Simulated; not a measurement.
# Which axis? Three views of MgH₂

MgH₂, trigonal, space group P3̄m1 (No. 164), a = 2.967 Å and c = 4.186 Å. Cell and atoms were relaxed with LDA.

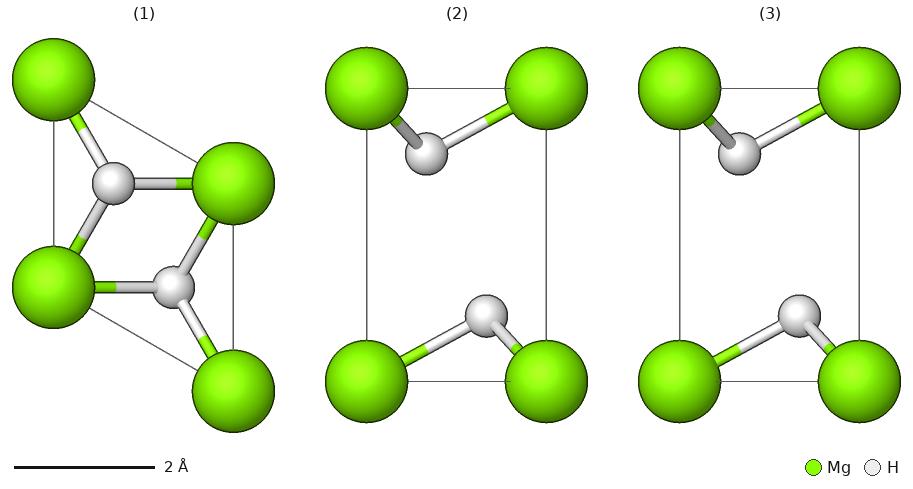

## Exercises

1. Which panel looks down c?

## Answers

1. Panel (1). Down c the outline of a hexagonal cell is a rhombus with angles of 60° and 120°, 2.97 Å on a side. The other two show rectangles of 2.57 by 4.19 Å, since a and b make an angle of 120° and so one of them is seen foreshortened.

Atoms that lie behind one another merge in such a view: the 10 balls drawn show at 6 places down a, 6 places down b and 6 places down c.

This arrangement was built for the calculation; it isn't taken from a measured crystal.

The run (cell relaxation, LDA, MgH2, 3 atoms, k-mesh 9×9×6, cutoff 420 eV) took 3.1 s on 2 threads of Arm Neoverse V2, shared host.
